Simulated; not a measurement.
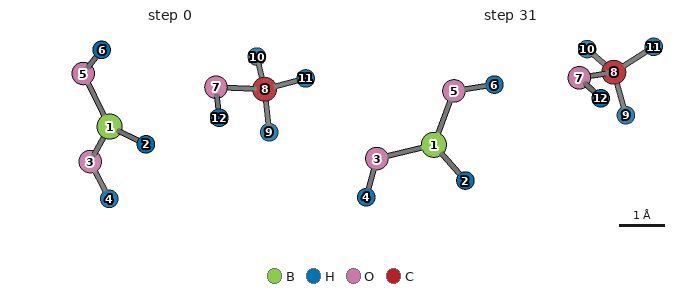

The structure of CH7BO3 before (left) and after (right) a relaxation, at one scale.

Style: ball-and-stick. Shown at a tilt.

The run was meant to prepare an end point of a later path (reaction) calculation, from a guessed geometry; whether the relaxed structure still is that end point isn't judged here.

Theory: RHF/6-31G* in the program. Settings: no spin polarisation; force threshold 0.03 eV/Å; at most 50 steps.

**What changed between the two?**

The energy falls by 37.0 kJ/mol in 29 accepted moves (31 points after the start). Largest force component: 1.3 eV/Å at the start, 0.016 eV/Å at the end. The line search rejected the trial steps at points 19, 30 of the run, counted from 0. The forces were under the threshold at step 23 (counted from 0), but the run went on from there. H4 moves most after the best rigid fit: 2.04 Å. By element the largest moves are H 2.04 Å, O 1.31 Å, B 0.58 Å, C 0.46 Å. Some distances before and after: O7–H12 0.969 → 0.947 Å, B1–O5 1.348 → 1.340 Å, O5–H6 0.945 → 0.952 Å, B1–H2 1.195 → 1.202 Å. The run took 57 s on 1 thread of Arm Neoverse V1, on a shared host, peak memory 0.16 GiB.

Limits of the set-up: Hartree-Fock leaves out electron correlation.
